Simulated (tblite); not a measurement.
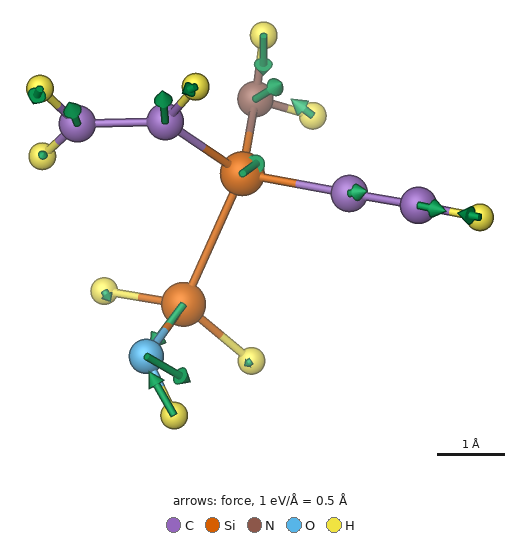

Starting geometry of C$_{4}$H$_{9}$NOSi$_{2}$ with the computed forces as green arrows. A ball-and-stick model, seen at a tilt.

Theory: GFN2-xTB geometry optimisation, gas phase (tblite). 

> Is this structure relaxed? If not, where do the atoms go?

It isn't relaxed: the largest force vector, on the O atom, is 1.99 eV/Å. The final displacements have little in common with the starting forces (cosine between the two patterns 0.16). The atom that moves furthest after the best rigid fit is an H atom (1.64 Å). By element the largest moves are H 1.64 Å, C 0.63 Å, O 0.44 Å, Si 0.25 Å, N 0.22 Å. Among the contacts that change: O–Si 1.707 → 1.631 Å, Si–Si 2.226 → 2.297 Å, C–Si 1.823 → 1.893 Å, N–Si 1.791 → 1.736 Å. Bond angles that change, for instance: Si–N–H 104.3° → 118.6°, Si–N–H 109.0° → 119.2°, C–Si–Si 107.5° → 116.6°. Among other motions, groups turn about C–Si by about 65°, O–Si by about 55°. The energy falls by 14.7 kcal/mol in 176 geometry steps.

The GFN2-xTB geometry optimisation behind this (17 atoms in its input) needed 3 s of wall time on one thread of Intel Xeon at 2.7 GHz, with a peak memory of 0.18 GiB. The host was shared with other jobs, which can slow a run.
